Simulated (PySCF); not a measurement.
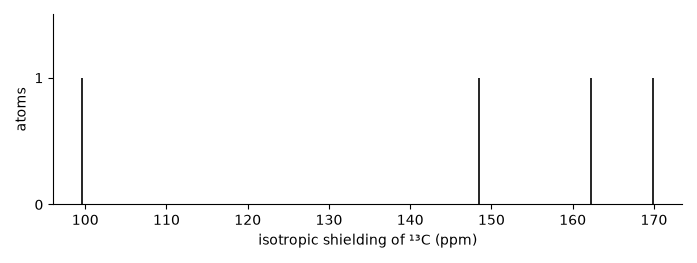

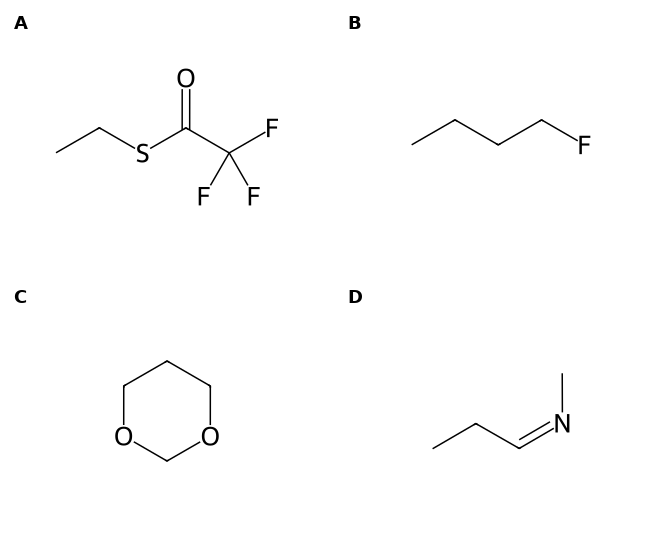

The sticks are computed shieldings of one of the molecules, for one fixed geometry (GFN2-xTB) with near-equal lines merged to their mean. Low shielding means a high chemical shift. Method: GIAO PBE0/pcSseg-1 NMR shielding, non-relativistic, gas phase (PySCF 2.14.0).

**Match the spectrum to a structure.**

B, `CCCCF`. Its 4 C atoms give lines at 99.6, 148.5, 162.3, 169.9 ppm.

Timing: 4 timed runs behind this (PBE0/pcSseg-1 NMR shielding; inputs of 14 atoms) needed 8.2 to 19 s of wall time each, on one thread (processor not recorded).
